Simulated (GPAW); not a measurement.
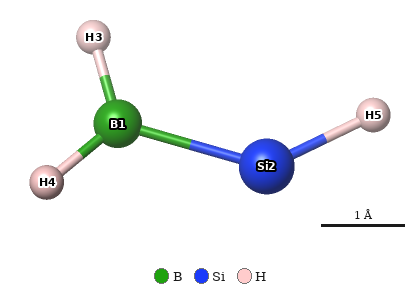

Figure 1. The input geometry (ball-and-stick view, seen at a tilt; atoms are numbered from 1 in the order of the input). Bond lengths as drawn: B–H 1.18 Å, B–Si 1.88 Å and H–Si 1.48 Å.

## Run report: BSiH₃, spin states calculation (part 1 of 2)

- system: BSiH₃, multiplicity 3, SMILES B[SiH]
- method: WC/plane waves, UKS, scalar-relativistic datasets (GPAW 26.7.0)

The geometry comes from this level: GFN2-xTB. Figures and captions count atoms from 1; the log counts them from 0 in places.

## The program's output
```
___ ___ ___ _ _ _
 |   |   |_  | | | |
 | | | | | . | | | |
 |__ |  _|___|_____|  26.7.0
 |___|_|

units:  Angstrom and eV
cores:  1
OpenMP: False

Versions:
  Python: 3.12.14
  ASE:    3.29.0
  Numpy:  2.5.5
  Scipy:  1.18.1
  Libxc:  7.0.0

Input parameters:
  maxiter: 100
  mode: {ecut: 500.0,
         name: pw}
  occupations: {fixmagmom: False,
                name: marzari-vanderbilt,
                width: 0.05}
  symmetry: off
  xc: WC

System changes: positions, numbers, cell, pbc, initial_charges, initial_magmoms

Initialize ...

species:
  B:
    name:    Boron
    Z:       5.0
    valence: 3
    core:    2
    charge:  0.0  # [|e|]
    file:    B.WC
    compensation charges:
      type: gauss
      rc: 0.20  # [Å]
      lmax: 2
    cutoffs:
      filter: 1.14  # [Å]
      core: 1.38  # [Å]
    projectors
    | kind |    occ | energy [eV] | rcut [Å] |
    |------|--------|-------------|----------|
    |   2s |  2.000 |      -9.378 |    0.635 |
    |   2p |  1.000 |      -3.551 |    0.635 |
    |    s |        |      17.833 |    0.635 |
    |    p |        |      23.660 |    0.635 |
    |    d |        |       0.000 |    0.635 |

    Using partial waves for B as LCAO basis

  Si:
    name:    Silicon
    Z:       14.0
    valence: 4
    core:    10
    charge:  0.0  # [|e|]
    file:    Si.WC
    compensation charges:
      type: gauss
      rc: 0.33  # [Å]
      lmax: 2
    cutoffs:
      filter: 1.86  # [Å]
      core: 2.06  # [Å]
    projectors
    | kind |    occ | energy [eV] | rcut [Å] |
    |------|--------|-------------|----------|
    |   3s |  2.000 |     -10.776 |    1.058 |
    |   3p |  2.000 |      -4.051 |    1.058 |
    |    s |        |      16.435 |    1.058 |
    |    p |        |      23.161 |    1.058 |
    |    d |        |       0.000 |    1.058 |

    Using partial waves for Si as LCAO basis

  H:
    name:    Hydrogen
    Z:       1.0
    valence: 1
    core:    0
    charge:  0.0  # [|e|]
    file:    H.WC
    compensation charges:
      type: gauss
      rc: 0.15  # [Å]
      lmax: 2
    cutoffs:
      filter: 0.85  # [Å]
      core: 0.53  # [Å]
    projectors
    | kind |    occ | energy [eV] | rcut [Å] |
    |------|--------|-------------|----------|
    |   1s |  1.000 |      -6.369 |    0.476 |
    |    s |        |      20.842 |    0.476 |
    |    p |        |       0.000 |    0.476 |

    Using partial waves for H as LCAO basis

Reference energy: -8584.428940  # eV

Spin-paired calculation

Convergence criteria:
 Maximum [total energy] change in last 3 cyles: 0.0005 eV / valence electron
 Maximum integral of absolute [dens]ity change: 0.0001 electrons / valence electron
 Maximum integral of absolute [eigenst]ate change: 4e-08 eV^2 / valence electron
 Maximum number of scf [iter]ations: 100
 (Square brackets indicate name in SCF output, whereas a 'c' in
 the SCF output indicates the quantity has converged.)

Symmetries present (total): 1

  ( 1  0  0)
  ( 0  1  0)
  ( 0  0  1)

1 k-point (Gamma)
1 k-point in the irreducible part of the Brillouin zone
       k-points in crystal coordinates                weights
   0:     0.00000000    0.00000000    0.00000000          1/1

Wave functions: Plane wave expansion
  Cutoff energy: 500.000 eV
  Number of coefficients: 36191 (reduced to 18096)
  Pulay-stress correction: 0.000000 eV/Ang^3 (de/decut=0.000000)
  Using FFTW library
  ScaLapack parameters: grid=1x1, blocksize=None
  Wavefunction extrapolation:
    Improved wavefunction reuse through dual PAW basis

Occupation numbers: Marzari-Vanderbilt:
  width: 0.0500  # eV

Eigensolver
   Davidson(niter=2)

Densities:
  Coarse grid: 60*70*54 grid
  Fine grid: 120*140*108 grid
  Total Charge: 0.000000

Density mixing:
  Method: separate
  Backend: msr1
  Linear mixing parameter: 0.05
  old densities: 10
  Width of damping distribution: 1.1
  Damping of long wavelength oscillations: 20

Hamiltonian:
  XC and Coulomb potentials evaluated on a 120*140*108 grid
  Using the WC Exchange-Correlation functional
  External potential:
    NoExternalPotential

XC parameters: WC with 2 nearest neighbor stencil

Memory estimate:
  Process memory now: 214.46 MiB
  Calculator: 183.21 MiB
    Density: 137.58 MiB
      Arrays: 44.99 MiB
      Localized functions: 57.98 MiB
      Mixer: 34.61 MiB
    Hamiltonian: 30.98 MiB
      Arrays: 29.42 MiB
      XC: 0.00 MiB
      Poisson: 0.00 MiB
      vbar: 1.57 MiB
    Wavefunctions: 14.65 MiB
      Arrays psit_nG: 2.76 MiB
      Eigensolver: 4.15 MiB
      Projections: 0.00 MiB
      Projectors: 3.04 MiB
      PW-descriptor: 4.70 MiB

Total number of cores used: 1

Number of atoms: 5
Number of atomic orbitals: 11
Number of bands in calculation: 10
Number of valence electrons: 10
Bands to converge: occupied

... initialized

Initializing position-dependent things.

Density initialized from atomic densities
Creating initial wave functions:
  10 bands from LCAO basis set

         .--------------------------.
        /|                          |
       / |                          |
      /  |                          |
     /   |                          |
    /    |                          |
   /     |                          |
  /      |                          |
 *       |                          |
 |       |            H             |
 |       |     H     Si             |
 |       |        BH                |
 |       .--------------------------.
 |      /                          /
 |     /                          /
 |    /                          /
 |   /                          /
 |  /                          /
 | /                          /
 |/                          /
 *--------------------------*

Atomic positions and initial magnetic moments

Positions:
   0 B      5.596960    5.571570    4.977110    ( 0.0000,  0.0000,  0.0000)
   1 Si     6.564470    7.109190    4.500000    ( 0.0000,  0.0000,  0.0000)
   2 H      4.500000    5.658990    5.399960    ( 0.0000,  0.0000,  0.0000)
   3 H      6.067280    4.500000    4.860490    ( 0.0000,  0.0000,  0.0000)
   4 H      6.289730    8.558940    4.514640    ( 0.0000,  0.0000,  0.0000)

Unit cell:
           periodic     x           y           z      points  spacing
  1. axis:    no    11.064470    0.000000    0.000000    60     0.1844
  2. axis:    no     0.000000   13.058940    0.000000    70     0.1866
  3. axis:    no     0.000000    0.000000    9.899960    54     0.1833

  Lengths:  11.064470  13.058940   9.899960
  Angles:   90.000000  90.000000  90.000000

Effective grid spacing dv^(1/3) = 0.1848

iter:   1 00:00:08   -21.533629
iter:   2 00:00:11   -20.568529   -0.67  -0.43
iter:   3 00:00:13   -18.812007   -0.74  -0.48
iter:   4 00:00:16   -18.141112   -1.78  -0.55
iter:   5 00:00:19   -18.065272   -2.12  -0.88
iter:   6 00:00:22   -18.027362   -2.25  -1.02
iter:   7 00:00:25   -18.055601   -2.65  -1.10
iter:   8 00:00:28   -18.014372   -3.38  -1.09
iter:   9 00:00:32   -18.012199   -3.82  -1.41
iter:  10 00:00:34   -18.010882c  -4.29  -1.64
iter:  11 00:00:37   -18.010831c  -5.13  -2.15
iter:  12 00:00:41   -18.010949c  -5.23  -2.29
iter:  13 00:00:45   -18.010814c  -6.21  -2.21
iter:  14 00:00:48   -18.010779c  -6.20  -2.38
iter:  15 00:00:52   -18.010777c  -7.14  -2.99
iter:  16 00:00:55   -18.010777c  -7.60c -3.31
iter:  17 00:00:57   -18.010777c  -8.25c -3.90
iter:  18 00:01:01   -18.010777c  -8.74c -4.99c

Converged after 18 iterations.

Dipole moment: (0.169329, 0.273425, -0.085364) |e|*Ang

Energy contributions relative to reference atoms: (reference = -8584.428940)

Kinetic:        +21.517637
Potential:      -22.056059
External:        +0.000000
XC:             -17.444446
Entropy (-ST):   -0.023620
Local:           -0.004290
SIC:             +0.000000
--------------------------
Free energy:    -18.010777
Extrapolated:   -18.010777

 Band  Eigenvalues  Occupancy
    0    -13.35687    2.00000
    1    -11.16822    2.00000
    2     -8.42341    2.00000
    3     -7.82351    2.00000
    4     -4.81215    1.51263
    5     -4.77504    0.48737
    6     -1.57867    0.00000
    7     -0.32897    0.00000
    8     -0.13439    0.00000
    9      0.60087    0.00000

Fermi level: -4.78791

Gap: 0.037 eV
Transition (v -> c):
  (s=0, k=0, n=4, [0.00, 0.00, 0.00]) -> (s=0, k=0, n=5, [0.00, 0.00, 0.00])
No difference between direct/indirect transitions
singlet       -18.01078 eV

  ___ ___ ___ _ _ _
 |   |   |_  | | | |
 | | | | | . | | | |
 |__ |  _|___|_____|  26.7.0
 |___|_|

units:  Angstrom and eV
cores:  1
OpenMP: False

Versions:
  Python: 3.12.14
  ASE:    3.29.0
  Numpy:  2.5.5
  Scipy:  1.18.1
  Libxc:  7.0.0

Input parameters:
  maxiter: 100
  mode: {ecut: 500.0,
         name: pw}
  occupations: {fixmagmom: True,
                name: marzari-vanderbilt,
                width: 0.05}
  symmetry: off
  xc: WC

Timing:                              incl.     excl.
-----------------------------------------------------------
Hamiltonian:                         1.924     0.025   0.0% |
 Atomic:                             0.156     0.011   0.0% |
  XC Correction:                     0.145     0.145   0.2% |
 Calculate atomic Hamiltonians:      0.149     0.149   0.2% |
 Communicate:                        0.000     0.000   0.0% |
 Initialize Hamiltonian:             0.001     0.001   0.0% |
 Poisson:                            0.034     0.034   0.1% |
 XC 3D grid:                         1.559     1.559   2.6% ||
LCAO initialization:                 0.192     0.082   0.1% |
 LCAO eigensolver:                   0.019     0.001   0.0% |
  Calculate projections:             0.000     0.000   0.0% |
  DenseAtomicCorrection:             0.001     0.001   0.0% |
  Distribute overlap matrix:         0.000     0.000   0.0% |
  Orbital Layouts:                   0.001     0.001   0.0% |
  Potential matrix:                  0.017     0.017   0.0% |
 LCAO to grid:                       0.072     0.072   0.1% |
 Set positions (LCAO WFS):           0.019     0.003   0.0% |
  Basic WFS set positions:           0.001     0.001   0.0% |
  Basis functions set positions:     0.000     0.000   0.0% |
  P tci:                             0.008     0.008   0.0% |
  ST tci:                            0.002     0.002   0.0% |
  mktci:                             0.005     0.005   0.0% |
PWDescriptor:                        0.606     0.606   1.0% |
SCF-cycle:                          53.284     0.048   0.1% |
 Davidson:                           8.427     1.348   2.2% ||
  Apply H:                           1.630     1.565   2.6% ||
   HMM T:                            0.064     0.064   0.1% |
  Subspace diag:                     1.704     0.006   0.0% |
   calc_h_matrix:                    1.559     0.074   0.1% |
    Apply H:                         1.485     1.415   2.3% ||
     HMM T:                          0.070     0.070   0.1% |
   diagonalize:                      0.013     0.013   0.0% |
   rotate_psi:                       0.126     0.126   0.2% |
  calc. matrices:                    3.479     0.462   0.8% |
   Apply H:                          3.017     2.890   4.8% |-|
    HMM T:                           0.128     0.128   0.2% |
  diagonalize:                       0.027     0.027   0.0% |
  rotate_psi:                        0.240     0.240   0.4% |
 Density:                           13.650     0.001   0.0% |
  Atomic density matrices:           0.027     0.027   0.0% |
  Mix:                              12.859    12.859  21.3% |--------|
  Multipole moments:                 0.006     0.006   0.0% |
  Pseudo density:                    0.758     0.757   1.3% ||
   Symmetrize density:               0.001     0.001   0.0% |
 Hamiltonian:                       31.136     0.292   0.5% |
  Atomic:                            2.748     0.037   0.1% |
   XC Correction:                    2.711     2.711   4.5% |-|
```

The GPAW run behind this (5 atoms in its input) took 2.7 min of wall time on one thread of AMD EPYC (Zen 3). The host was shared with other jobs.
